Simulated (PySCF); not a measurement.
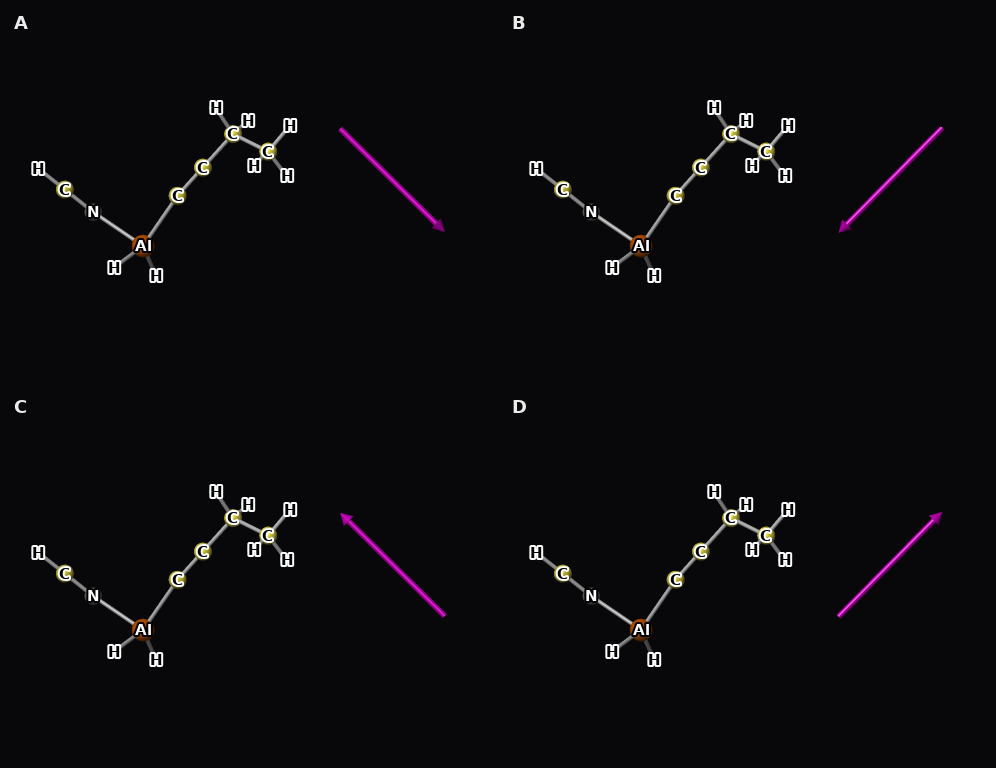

The same molecule four times, each with an arrow. The geometry was computed by an optimisation with GFN2-xTB. No frequency run is at hand to confirm it as a minimum. Level of theory: PBE0/pcSseg-1, gas phase (PySCF 2.14.0).

**Which arrow points along the dipole moment, from the negative to the positive end?**

C. The dipole moment is 6.01 D.

The geometry is semi-empirical. Around Al such bond lengths and angles can be off by a tenth of an ångström or more and by several degrees, and values that hang on the shape move with them.

Timing: the PBE0/pcSseg-1 NMR shielding run behind this (15 atoms in its input) took 39 s of wall time on one thread of Arm Neoverse N1, with a peak memory of 0.74 GiB. The host was shared with other jobs.
